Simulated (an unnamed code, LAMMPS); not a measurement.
## Rapidly quenched Cu31Zr69 (at. %) (61 atoms): a reference run and its variants

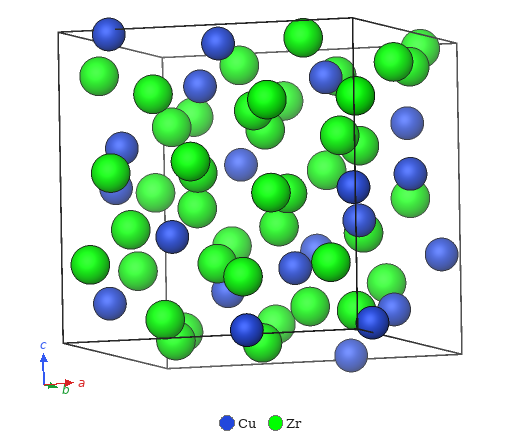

The cell (copper blue, zirconium green). Some periodic images of atoms are drawn too.

Density of this cell: 6.70 g/cm³. The cell holds 61 atoms: 19 Cu and 42 Zr. Cell: a = 10.768 Å, b = 10.768 Å, c = 10.768 Å, α = 90.0°, β = 90.0°, γ = 90.0°. 61 atoms (19 Cu, 42 Zr) placed at random at 6.29 g/cm³, melted at 2200 K for 10 ps at fixed volume with the Finnis-Sinclair Cu-Zr potential (Mendelev, file CuZr_mm.eam.fs of the LAMMPS distribution). Quenched from 2200 K to 300 K at 3 K/ps and zero pressure, held 5 ps, then minimised at fixed cell.

Geometry: as built.

Reference run: Kohn-Sham DFT, PBE, PAW (set soft_2), plane waves (unnamed code), cutoff 420 eV, k-mesh 2×2×2, cold smearing of 0.15 eV.

```
r.m.s. force component                           : 0.2268 eV/Å
pressure                                         : -3.37 GPa
spacing of highest filled and lowest empty level : 0.005 eV
SCF cycles                                       : 10
time                                             : 10 min on 8 threads of Arm Neoverse N1, shared host
```

Q: Estimate how much each variant changes the results, and its time and memory.
- functional r2SCAN (500 eV)
- cutoff 250 eV
- support functions low
- functional revPBE
- dispersion D3(BJ)+ATM
- Γ point alone

Each row is set against the plane-wave reference (Kohn-Sham DFT, PBE, PAW (set soft_2), plane waves; r.m.s. force component 0.227 eV/Å). Energies are set beside the reference only for runs with its functional, potentials and electron count. The program adds a Pulay correction for the finite basis to its stress, so pressure follows the cutoff otherwise than in a code without one. Times are for 8 threads of Arm Neoverse N1, shared host. The reference's time includes the DOS, ELF and grids, which some other runs skip.

| run | Δ force, r.m.s. (meV/Å) | share of r.m.s. force (%) | Δ energy (meV/atom) | Δ pressure (GPa) | cycles | time | host memory (GiB) |
| --- | --- | --- | --- | --- | --- | --- | --- |
| reference | - | - | - | - | 10 | 10 min | 12 |
| functional r2SCAN (500 eV) | 55.0 | 24.3 | - | -1.04 | 16 | 14 min | 12 |
| cutoff 250 eV | 67.3 | 29.7 | 888 | 0.726 | 10 | 3.3 min | 10 |
| support functions low | 0.863 | 0.381 | -1.05 | 0.0179 | 27 | 9.8 min | 3.0 |
| functional revPBE | 12.0 | 5.31 | - | 1.83 | 10 | 6.3 min | 12 |
| dispersion D3(BJ)+ATM | 5 | 2.21 | - | -3.47 | 10 | 7.6 min | 12 |
| Γ point alone | 117 | 51.6 | -0.344 | -0.0716 | 10 | 27 s | 2.0 |

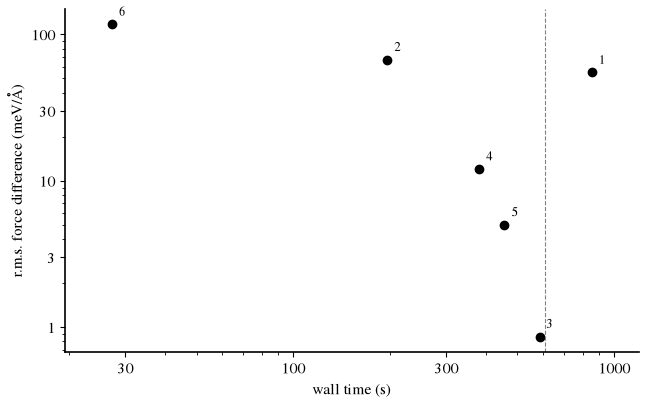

Force difference from the reference against wall time; the dashed line marks the reference's time. Points: 1 functional r2SCAN (500 eV); 2 cutoff 250 eV; 3 support functions low; 4 functional revPBE; 5 dispersion D3(BJ)+ATM; 6 Γ point alone.

Among the changes of functional, dispersion, potentials or spin set against this reference, functional r2SCAN (500 eV) moves the forces most, by 55 meV/Å r.m.s. (24 %). Among numerical settings the force difference runs from 0.86 meV/Å (support functions low) to 117 meV/Å (Γ point alone). Differences between support functions and plane waves include what basis error the plane-wave run still has. The electron count is odd and the run has no spin polarisation.

[Logs are printed without paths, hosts, clocks, repeated set-up lines and the standing remarks that a program may print on its own settings, such as how far it seeks lower states.]

[Hosts, paths, dates, database ids (printed as entryN), source tags and the programs' standing remarks are cut or masked in the printed files.]
